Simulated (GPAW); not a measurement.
## Atomisation calculation, with input and output: SnS

System: SnS, SMILES [S][Sn].
Method: PBE/plane waves, scalar-relativistic datasets (GPAW 26.7.0).

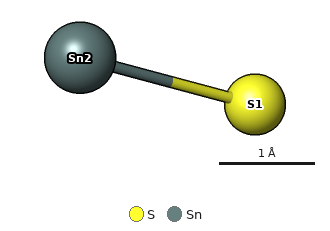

*The structure as given in the input (ball-and-stick view, seen at a tilt; atoms are numbered from 1 in the order of the input). Sticks mark near contacts.*

Bond lengths as drawn: S–Sn 2.21 Å.

Input file (calc.py):
```python
import numpy as np
from ase import Atoms
from ase.units import Bohr
from gpaw import GPAW, PW

# Atomic positions
positions_bohr = np.array(
              [[  0.000000,   0.000000,   0.000000],
               [  0.000000,   0.000000,   4.174454]])
mol = Atoms(['S', 'Sn'], positions=positions_bohr * Bohr)
mol.center(vacuum=4.5)

# GPAW settings
calc = GPAW(mode={'name': 'pw', 'ecut': 600},
            symmetry='off',
            xc='PBE',
            maxiter=100,
            txt='ssn.txt')
mol.calc = calc

e = mol.get_potential_energy()
e_mol = {'PBE': e}

# Atoms
e_atom = {}
for symbol in sorted(set(mol.symbols)):
    atom = Atoms(symbol, cell=mol.cell, pbc=mol.pbc)
    atom.center()
    atom.calc = GPAW(mode=PW(600),
                     hund=True,
                     maxiter=150,
                     symmetry='off',
                     xc='PBE',
                     txt=f'{symbol}_atom.txt')
    e = atom.get_potential_energy()
    e_atom[symbol] = {'PBE': e}

atomisation = {xc: sum(e_atom[x][xc] for x in mol.symbols) - e_mol[xc] for xc in e_mol}
for xc, de in atomisation.items():
    print(f'{xc:32} {de:9.3f} eV')
```

Run on 1 thread of Intel Xeon (Granite Rapids), 12 GiB of memory available, shared host.

Run as:
```bash
OMP_NUM_THREADS=1 python calc.py
```

The program's output:
```
PBE                                  5.342 eV
```

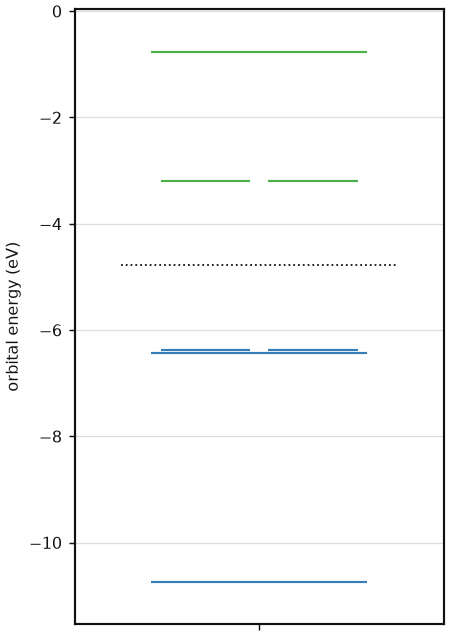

*Orbital energies near the frontier; the dotted line parts filled from empty levels, and levels within 0.02 eV of each other stand side by side.*

Highest filled −6.38 eV, lowest empty −3.19 eV, 3.19 eV apart.

Summary:

```tsv
quantity	value
outcome	converged
energy relative to the program's reference atoms	−7.2455 eV
atomisation energy	5.342 eV
HOMO	−6.38 eV
LUMO	−3.19 eV
dipole moment	3.15 D
wall time	21 s
peak memory	0.77 GiB
```
